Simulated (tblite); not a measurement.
## Geometry relaxation, with input and output: Ga2H3ClO4

Ga2H3ClO4, SMILES [OH][Ga]([OH])[O][Ga]([OH])[Cl], computed with GFN2-xTB geometry optimisation, gas phase (tblite 0.8.0).

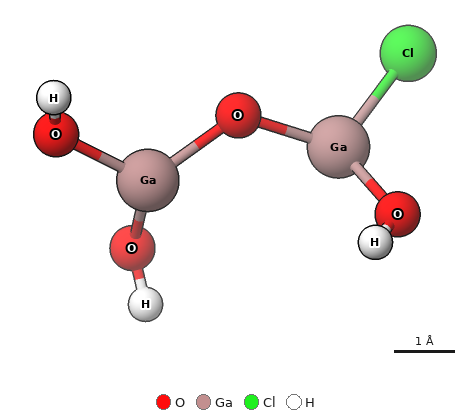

**Figure 1.** The starting structure (ball-and-stick view, seen at a tilt). Sticks mark near contacts. Bond lengths as drawn: Cl–Ga 2.24 Å, Ga–O 1.87 to 1.89 Å and H–O 0.97 to 0.99 Å.

Input file
```
{"job": {"kind": "relax", "xc": "GFN2-xTB", "basis": "xTB"}, "charge": 0, "multiplicity": 1}
O      0.202193    -2.186444     1.671839
Ga    -0.335545    -1.659265    -0.045307
O     -1.819742    -2.570406    -0.767649
O     -0.231064     0.180522    -0.412756
Ga    -0.692908     0.979164    -2.057768
O      0.520164     0.750165    -3.456561
Cl    -1.656642     3.001262    -1.937334
H      0.957526    -1.812945     2.191413
H     -1.785208    -3.115612    -1.573596
H      1.245532     0.099767    -3.437859
```

The first line tells a small driver script what to run in tblite; the rest is the geometry in Å.

Launched with:
```bash
OMP_NUM_THREADS=1 python <driver script> task.json out
```

Output
```
step      E/eV     max force
  0    -678.10481    1.641
  1    -678.31780    1.478
  2    -678.99672    1.607
  3    -679.06653    1.158
  4    -679.12863    0.646
  5    -679.14963    0.537
  6    -679.16188    0.373
  7    -679.18492    0.551
  8    -679.21097    0.686
  9    -679.23475    0.435
 10    -679.24674    0.270
 11    -679.25194    0.173
 12    -679.25522    0.204
 13    -679.26037    0.287
 14    -679.26714    0.310
 15    -679.27266    0.182
 16    -679.27528    0.113
 17    -679.27680    0.115
 18    -679.27892    0.234
 19    -679.28335    0.370
 20    -679.29192    0.487
 21    -679.30251    0.428
 22    -679.31165    0.223
 23    -679.31594    0.179
 24    -679.31812    0.164
 25    -679.32216    0.277
 26    -679.32887    0.312
 27    -679.33633    0.406
 28    -679.34518    0.371
 29    -679.34935    0.194
 30    -679.35490    0.212
 31    -679.35775    0.334
 32    -679.36250    0.269
 33    -679.36682    0.219
 34    -679.37335    0.249
 35    -679.37762    0.270
 36    -679.38207    0.162
 37    -679.38359    0.081
 38    -679.38413    0.220
 39    -679.38482    0.111
 40    -679.38563    0.066
 41    -679.38677    0.124
 42    -679.38879    0.151
 43    -679.39119    0.147
 44    -679.39330    0.105
 45    -679.39454    0.101
 46    -679.39496    0.108
 47    -679.39553    0.121
 48    -679.39641    0.075
 49    -679.39756    0.090
 50    -679.39865    0.069
 51    -679.39952    0.067
 52    -679.39994    0.049
 53    -679.40021    0.058
 54    -679.40067    0.061
 55    -679.40123    0.071
 56    -679.40201    0.063
 57    -679.40287    0.067
 58    -679.40354    0.060
 59    -679.40404    0.095
 60    -679.40452    0.102
 61    -679.40515    0.093
 62    -679.40627    0.103
 63    -679.40726    0.063
 64    -679.40773    0.082
 65    -679.40809    0.089
 66    -679.40840    0.082
 67    -679.40893    0.085
 68    -679.40986    0.078
 69    -679.41114    0.096
 70    -679.41180    0.082
 71    -679.41245    0.068
 72    -679.41288    0.062
 73    -679.41341    0.068
 74    -679.41390    0.072
 75    -679.41439    0.055
 76    -679.41470    0.050
 77    -679.41487    0.032
 78    -679.41498    0.032
 79    -679.41508    0.019
 80    -679.41513    0.018
 81    -679.41518    0.012
 82    -679.41520    0.012
 83    -679.41521    0.012
 84    -679.41524    0.020
 85    -679.41530    0.026
 86    -679.41538    0.025
 87    -679.41545    0.016
 88    -679.41547    0.010
 89    -679.41548    0.006
```

Trajectory as extended XYZ (Å, eV, eV/Å), 21 of the 31 frames kept, from step=0 to step=89
```
10
Properties=species:S:1:pos:R:3:forces:R:3 step=0 energy=-678.10481
O     0.2022   -2.1864    1.6718    0.5620   0.4860  -0.7370
Ga   -0.3355   -1.6593   -0.0453   -1.1660   0.3340   1.0250
O    -1.8197   -2.5704   -0.7676    1.2570   0.3180  -0.0190
O    -0.2311    0.1805   -0.4128   -0.3270  -0.9530  -1.0350
Ga   -0.6929    0.9792   -2.0578    1.0860   1.0990   0.3460
O     0.5202    0.7502   -3.4566   -0.4900  -0.2960   0.7510
Cl   -1.6566    3.0013   -1.9373    0.5140  -1.5540  -0.1180
H     0.9575   -1.8129    2.1914   -0.9850  -0.2420  -0.9180
H    -1.7852   -3.1156   -1.5736    0.1570   0.3870   0.5980
H     1.2455    0.0998   -3.4379   -0.6090   0.4220   0.1060
10
Properties=species:S:1:pos:R:3:forces:R:3 step=6 energy=-679.16188
O     0.2064   -2.1826    1.5179   -0.0050  -0.0510  -0.0610
Ga   -0.5092   -1.5525    0.0682   -0.0370  -0.2100   0.0980
O    -1.6680   -2.5262   -0.7221   -0.2750  -0.1780   0.1770
O    -0.2833    0.0363   -0.5747    0.1640   0.1100   0.2080
Ga   -0.4793    1.0710   -1.9484    0.0310   0.2950  -0.1460
O     0.4347    0.7421   -3.3821    0.0860   0.0530  -0.1260
Cl   -1.6119    2.7995   -1.9460   -0.0140  -0.1660   0.0970
H     0.8749   -1.7869    2.0809   -0.1280   0.1520  -0.2170
H    -1.7315   -3.0666   -1.5052    0.2010   0.0690  -0.0190
H     1.1716    0.1320   -3.4140   -0.0210  -0.0740  -0.0120
10
Properties=species:S:1:pos:R:3:forces:R:3 step=9 energy=-679.23475
O     0.2017   -2.2225    1.4881   -0.2220  -0.0290  -0.2850
Ga   -0.5521   -1.5476    0.0762   -0.2550  -0.3530  -0.0140
O    -1.7396   -2.5796   -0.6544    0.0560  -0.1370  -0.1920
O    -0.2495    0.0413   -0.5535    0.1560   0.0510   0.0120
Ga   -0.4038    1.1085   -1.9258    0.1060  -0.0490  -0.3660
O     0.4526    0.7648   -3.4278    0.0240  -0.0290   0.3670
Cl   -1.6342    2.7494   -1.9148   -0.0910   0.0630   0.1130
H     0.8288   -1.7207    1.9947    0.2560   0.2480   0.2060
H    -1.6529   -3.0363   -1.4982    0.0090   0.2240   0.2580
H     1.1533    0.1088   -3.4102   -0.0370   0.0100  -0.0990
10
Properties=species:S:1:pos:R:3:forces:R:3 step=12 energy=-679.25522
O     0.2003   -2.2224    1.4760    0.0980   0.1750   0.0360
Ga   -0.5764   -1.5652    0.0737   -0.0250   0.1230  -0.0270
O    -1.7548   -2.5965   -0.6447   -0.0640  -0.0430   0.0220
O    -0.2309    0.0431   -0.5481    0.0420  -0.1200  -0.0780
Ga   -0.3886    1.1128   -1.9406   -0.1210  -0.0500   0.1380
O     0.4616    0.7676   -3.4147    0.1010  -0.0100   0.0470
Cl   -1.6450    2.7434   -1.8987   -0.0130  -0.0200   0.0930
H     0.8249   -1.6978    1.9817   -0.0480  -0.0020  -0.0460
H    -1.6367   -3.0209   -1.4918   -0.0180   0.0050  -0.1000
H     1.1500    0.1022   -3.4184    0.0460  -0.0590  -0.0840
10
Properties=species:S:1:pos:R:3:forces:R:3 step=18 energy=-679.27892
O     0.2075   -2.1742    1.4557   -0.0020  -0.0300   0.1150
Ga   -0.6210   -1.5599    0.0744   -0.0440  -0.1000  -0.0510
O    -1.7840   -2.6332   -0.6359    0.0660   0.0680   0.0410
O    -0.1979   -0.0004   -0.5769   -0.0390  -0.0180  -0.0190
Ga   -0.3970    1.1011   -1.9222    0.1450  -0.1240  -0.1350
O     0.5068    0.7755   -3.3787   -0.0010   0.0530   0.0230
Cl   -1.6604    2.7158   -1.8376   -0.0520   0.0350   0.0670
H     0.8238   -1.6427    1.9585    0.0330   0.0910  -0.0110
H    -1.6300   -2.9898   -1.5097   -0.0660   0.0020  -0.0740
H     1.1564    0.0739   -3.4531   -0.0410   0.0230   0.0430
10
Properties=species:S:1:pos:R:3:forces:R:3 step=24 energy=-679.31812
O     0.2077   -2.0856    1.5327   -0.1090   0.0230  -0.0250
Ga   -0.6525   -1.6210    0.0979    0.1490  -0.0420  -0.0470
O    -1.7882   -2.6827   -0.6559   -0.0040  -0.1310   0.0490
O    -0.1976   -0.1204   -0.6615    0.0110  -0.0190  -0.0670
Ga   -0.3650    1.0464   -1.9516   -0.0590   0.1070   0.1090
O     0.6197    0.8411   -3.3683   -0.0520   0.0140  -0.0430
Cl   -1.6756    2.6145   -1.6533    0.0560  -0.0470  -0.0240
H     0.8377   -1.4537    1.8848   -0.0130   0.0230   0.0020
H    -1.7194   -2.9134   -1.5839   -0.0480   0.0780   0.0430
H     1.1377    0.0410   -3.4665    0.0690  -0.0060   0.0020
10
Properties=species:S:1:pos:R:3:forces:R:3 step=27 energy=-679.33633
O     0.1813   -1.9943    1.5839   -0.1440   0.0260  -0.1960
Ga   -0.6398   -1.6783    0.0761    0.0220  -0.2220   0.2150
O    -1.7812   -2.7715   -0.6413    0.1250  -0.0490  -0.3190
O    -0.1917   -0.2312   -0.7579    0.1030   0.0400  -0.0940
Ga   -0.3191    1.0332   -1.9435   -0.1750   0.1240   0.0840
O     0.6767    0.8737   -3.3542   -0.0320   0.0510  -0.0940
Cl   -1.6799    2.5300   -1.5240    0.0830   0.0070  -0.0470
H     0.8218   -1.3182    1.8158    0.0110   0.0090   0.0730
H    -1.7971   -2.8167   -1.6080   -0.1000   0.0280   0.3920
H     1.1335    0.0395   -3.4725    0.1080  -0.0130  -0.0140
10
Properties=species:S:1:pos:R:3:forces:R:3 step=30 energy=-679.35490
O     0.1514   -1.9543    1.6032    0.1180   0.0380   0.0180
Ga   -0.6004   -1.7233    0.0637   -0.0890   0.1250  -0.0340
O    -1.7421   -2.8100   -0.6458    0.0840  -0.1300   0.1450
O    -0.1896   -0.2707   -0.8077    0.0720  -0.1370   0.0620
Ga   -0.3263    1.0366   -1.9369    0.0260  -0.0500  -0.0800
O     0.6709    0.8811   -3.3537    0.0560  -0.0730  -0.1010
Cl   -1.6695    2.5259   -1.5017   -0.0310   0.1200   0.0020
H     0.8190   -1.2935    1.8175   -0.1150  -0.0900   0.0320
H    -1.8619   -2.7804   -1.5946   -0.0850   0.0180  -0.0800
H     1.1529    0.0548   -3.4695   -0.0370   0.1790   0.0380
10
Properties=species:S:1:pos:R:3:forces:R:3 step=36 energy=-679.38207
O     0.1347   -1.9774    1.6046   -0.0390  -0.0630  -0.0440
Ga   -0.5889   -1.7182    0.0555    0.0000  -0.0230   0.0580
O    -1.6527   -2.8897   -0.6315   -0.0530  -0.0330  -0.1120
O    -0.1578   -0.2909   -0.8364   -0.0020   0.1360  -0.0880
Ga   -0.3370    1.0412   -1.9545   -0.0210  -0.0180  -0.0260
O     0.6129    0.8937   -3.4115    0.0270  -0.0160   0.0760
Cl   -1.6419    2.5896   -1.5505    0.0530  -0.0710   0.0200
H     0.7930   -1.3371    1.8782    0.0310   0.0640   0.0540
H    -1.9491   -2.7712   -1.5386    0.0030  -0.0290   0.1290
H     1.1910    0.1261   -3.4409    0.0000   0.0530  -0.0680
10
Properties=species:S:1:pos:R:3:forces:R:3 step=42 energy=-679.38879
O     0.1300   -1.9580    1.6084    0.0580   0.0430  -0.0190
Ga   -0.5828   -1.7280    0.0482   -0.0520  -0.0970   0.0250
O    -1.6359   -2.9214   -0.6374    0.0550   0.0320   0.1120
O    -0.1642   -0.3159   -0.8747    0.0000   0.0160   0.0110
Ga   -0.3365    1.0254   -1.9676   -0.0340   0.0260   0.0570
O     0.6311    0.9149   -3.4003    0.0980   0.0120  -0.1140
Cl   -1.6260    2.5641   -1.5125   -0.0110   0.0010   0.0150
H     0.7768   -1.3040    1.8898   -0.0800  -0.0460  -0.0110
H    -1.9959   -2.7607   -1.5105   -0.0340  -0.0170  -0.0380
H     1.2078    0.1498   -3.4690    0.0000   0.0320  -0.0390
10
Properties=species:S:1:pos:R:3:forces:R:3 step=45 energy=-679.39454
O     0.1271   -1.9482    1.6003    0.0240  -0.0190   0.0250
Ga   -0.5773   -1.7480    0.0374    0.0020  -0.0260   0.0150
O    -1.6067   -2.9650   -0.6286   -0.0060   0.0010   0.0940
O    -0.1770   -0.3457   -0.9092    0.0100   0.0040  -0.0250
Ga   -0.3256    1.0098   -1.9877    0.0290   0.0390   0.0200
O     0.6600    0.9577   -3.4194   -0.0010   0.0310  -0.0020
Cl   -1.6050    2.5364   -1.4674   -0.0260   0.0210  -0.0070
H     0.7307   -1.2695    1.9103   -0.0140   0.0070  -0.0030
H    -2.0595   -2.7585   -1.4465   -0.0440  -0.0460  -0.0790
H     1.2374    0.1972   -3.5148    0.0240  -0.0110  -0.0370
10
Properties=species:S:1:pos:R:3:forces:R:3 step=48 energy=-679.39641
O     0.1329   -1.9521    1.5996   -0.0130  -0.0400  -0.0020
Ga   -0.5781   -1.7565    0.0389    0.0210   0.0500  -0.0380
O    -1.6133   -2.9725   -0.6176   -0.0290   0.0040   0.0480
O    -0.1805   -0.3506   -0.9155    0.0060  -0.0420  -0.0130
Ga   -0.3107    1.0145   -1.9889    0.0210   0.0150  -0.0040
O     0.6752    0.9737   -3.4274   -0.0120  -0.0220   0.0680
Cl   -1.6068    2.5254   -1.4526    0.0060   0.0090  -0.0220
H     0.7134   -1.2540    1.9067    0.0340   0.0400   0.0300
H    -2.0710   -2.7676   -1.4342   -0.0250  -0.0540  -0.0450
H     1.2431    0.2059   -3.5346   -0.0100   0.0390  -0.0230
10
Properties=species:S:1:pos:R:3:forces:R:3 step=54 energy=-679.40067
O     0.1497   -1.9749    1.5845   -0.0060   0.0230  -0.0070
Ga   -0.5737   -1.7494    0.0308   -0.0050  -0.0220   0.0180
O    -1.6281   -2.9697   -0.5870   -0.0030  -0.0080   0.0590
O    -0.1824   -0.3449   -0.9202    0.0110  -0.0200  -0.0100
Ga   -0.3004    1.0256   -1.9857   -0.0020  -0.0180   0.0050
O     0.6813    0.9905   -3.4201   -0.0010   0.0580  -0.0200
Cl   -1.6021    2.5389   -1.4733    0.0130   0.0090  -0.0130
H     0.6930   -1.2659    1.9353    0.0050  -0.0060  -0.0150
H    -2.0898   -2.8229   -1.4132   -0.0070  -0.0090  -0.0420
H     1.2568    0.2390   -3.5768   -0.0050  -0.0060   0.0240
10
Properties=species:S:1:pos:R:3:forces:R:3 step=60 energy=-679.40452
O     0.1515   -1.9437    1.5780    0.0090   0.0160   0.0570
Ga   -0.5866   -1.7687    0.0270   -0.0040   0.0000   0.0110
O    -1.6742   -2.9801   -0.5536   -0.0360   0.0250  -0.0630
O    -0.1700   -0.3994   -0.9643    0.0030  -0.0030  -0.0500
Ga   -0.2812    1.0110   -1.9761   -0.0090   0.0090  -0.0180
O     0.7167    1.0430   -3.4013   -0.0060  -0.0290   0.0060
Cl   -1.5860    2.5152   -1.4522   -0.0070   0.0260   0.0190
H     0.6879   -1.2214    1.9147   -0.0210  -0.0410  -0.0480
H    -2.0973   -2.8528   -1.4072    0.0460  -0.0290   0.0860
H     1.2436    0.2632   -3.5907    0.0260   0.0270  -0.0010
10
Properties=species:S:1:pos:R:3:forces:R:3 step=63 energy=-679.40726
O     0.1367   -1.9062    1.5827   -0.0100   0.0310   0.0080
Ga   -0.5927   -1.7853    0.0198   -0.0020  -0.0140   0.0230
O    -1.6949   -3.0005   -0.5243   -0.0010  -0.0030   0.0510
O    -0.1647   -0.4795   -1.0507   -0.0060   0.0580  -0.0240
Ga   -0.2682    0.9957   -1.9694    0.0140  -0.0320  -0.0310
O     0.7479    1.0885   -3.3777   -0.0290   0.0280  -0.0170
Cl   -1.5643    2.4946   -1.4117   -0.0070   0.0120   0.0370
H     0.6754   -1.1748    1.8946   -0.0130  -0.0460  -0.0390
H    -2.1274   -2.8780   -1.3712    0.0060  -0.0190  -0.0160
H     1.2565    0.3117   -3.6176    0.0500  -0.0150   0.0070
10
Properties=species:S:1:pos:R:3:forces:R:3 step=66 energy=-679.40840
O     0.1339   -1.9121    1.5806   -0.0490  -0.0220  -0.0200
Ga   -0.5907   -1.7888    0.0172   -0.0110   0.0330  -0.0370
O    -1.6997   -3.0072   -0.5035    0.0220  -0.0060   0.0780
O    -0.1652   -0.4849   -1.0662   -0.0160  -0.0130   0.0310
Ga   -0.2618    0.9958   -1.9754   -0.0340   0.0200  -0.0160
O     0.7489    1.1070   -3.3859    0.0110  -0.0300  -0.0220
Cl   -1.5554    2.4999   -1.4119    0.0210  -0.0280   0.0270
H     0.6627   -1.1784    1.8968    0.0520   0.0290   0.0060
H    -2.1382   -2.9031   -1.3484   -0.0150  -0.0090  -0.0610
H     1.2699    0.3380   -3.6290    0.0180   0.0250   0.0140
10
Properties=species:S:1:pos:R:3:forces:R:3 step=72 energy=-679.41288
O     0.0986   -1.8645    1.5815   -0.0090   0.0290  -0.0380
Ga   -0.6152   -1.7816    0.0095   -0.0220  -0.0330   0.0260
O    -1.7419   -3.0055   -0.4587    0.0060   0.0120  -0.0060
O    -0.1714   -0.5326   -1.1255   -0.0150   0.0350  -0.0170
Ga   -0.2736    0.9764   -1.9926    0.0590  -0.0010   0.0190
O     0.7734    1.1313   -3.3742   -0.0430   0.0140  -0.0120
Cl   -1.5322    2.4751   -1.3464   -0.0030  -0.0180   0.0020
H     0.6881   -1.1566    1.8481    0.0220   0.0010   0.0160
H    -2.1266   -2.9511   -1.3355   -0.0150  -0.0260  -0.0060
H     1.3050    0.3753   -3.6318    0.0200  -0.0130   0.0160
10
Properties=species:S:1:pos:R:3:forces:R:3 step=78 energy=-679.41498
O     0.0789   -1.8233    1.5725    0.0160   0.0170   0.0070
Ga   -0.6329   -1.7806    0.0007    0.0040   0.0030   0.0030
O    -1.7634   -3.0112   -0.4324   -0.0170  -0.0120  -0.0250
O    -0.1851   -0.5685   -1.1742    0.0130  -0.0060   0.0080
Ga   -0.2531    0.9682   -1.9886    0.0020   0.0140  -0.0100
O     0.7792    1.1534   -3.3763    0.0090  -0.0150  -0.0050
Cl   -1.5137    2.4470   -1.3060   -0.0100   0.0140   0.0090
H     0.7003   -1.1386    1.8279   -0.0080  -0.0060  -0.0100
H    -2.1369   -2.9910   -1.3160   -0.0050  -0.0140   0.0140
H     1.3309    0.4108   -3.6332   -0.0030   0.0050   0.0090
10
Properties=species:S:1:pos:R:3:forces:R:3 step=81 energy=-679.41518
O     0.0799   -1.8234    1.5742   -0.0050  -0.0010  -0.0100
Ga   -0.6347   -1.7791    0.0022    0.0030  -0.0040   0.0020
O    -1.7655   -3.0098   -0.4367    0.0080   0.0050   0.0000
O    -0.1819   -0.5623   -1.1670    0.0040   0.0070   0.0030
Ga   -0.2553    0.9724   -1.9885    0.0000   0.0020  -0.0040
O     0.7753    1.1468   -3.3801   -0.0020  -0.0010   0.0090
Cl   -1.5179    2.4526   -1.3076    0.0050  -0.0040  -0.0010
H     0.7063   -1.1424    1.8265   -0.0030   0.0050  -0.0100
H    -2.1340   -2.9933   -1.3222   -0.0070  -0.0070   0.0040
H     1.3321    0.4047   -3.6264   -0.0030  -0.0020   0.0070
10
Properties=species:S:1:pos:R:3:forces:R:3 step=84 energy=-679.41524
O     0.0784   -1.8218    1.5736    0.0010  -0.0070   0.0020
Ga   -0.6338   -1.7803    0.0016   -0.0020   0.0130  -0.0150
O    -1.7650   -3.0103   -0.4368    0.0050  -0.0020   0.0010
O    -0.1816   -0.5608   -1.1658    0.0040   0.0020   0.0010
Ga   -0.2551    0.9731   -1.9899   -0.0040  -0.0090   0.0120
O     0.7747    1.1467   -3.3811    0.0070  -0.0040   0.0020
Cl   -1.5170    2.4516   -1.3056   -0.0010   0.0040   0.0000
H     0.7064   -1.1414    1.8233    0.0000   0.0080  -0.0070
H    -2.1357   -2.9949   -1.3213   -0.0060  -0.0050   0.0020
H     1.3331    0.4043   -3.6236   -0.0030  -0.0010   0.0030
10
Properties=species:S:1:pos:R:3:forces:R:3 step=89 energy=-679.41548
O     0.0759   -1.8108    1.5677    0.0050   0.0020  -0.0020
Ga   -0.6357   -1.7818   -0.0055   -0.0010  -0.0020   0.0010
O    -1.7660   -3.0160   -0.4330   -0.0010   0.0000  -0.0010
O    -0.1754   -0.5698   -1.1765   -0.0040   0.0010  -0.0020
Ga   -0.2511    0.9709   -1.9860   -0.0020   0.0020   0.0000
O     0.7824    1.1525   -3.3737    0.0020   0.0000   0.0000
Cl   -1.5130    2.4453   -1.2924    0.0010   0.0010   0.0000
H     0.7017   -1.1244    1.8069   -0.0030  -0.0030  -0.0010
H    -2.1498   -3.0075   -1.3120    0.0030   0.0000   0.0030
H     1.3354    0.4078   -3.6212    0.0010  -0.0020   0.0030
```

Summary

| quantity | value |
| --- | --- |
| outcome | converged |
| total energy | −679.4155 eV |
| hardware | 1 CPU thread, shared host |
| wall time | 0.92 s |
| peak memory | 0.17 GiB |

Hardware used: one thread of Intel Xeon 6975P-C. The machine was shared with other jobs.
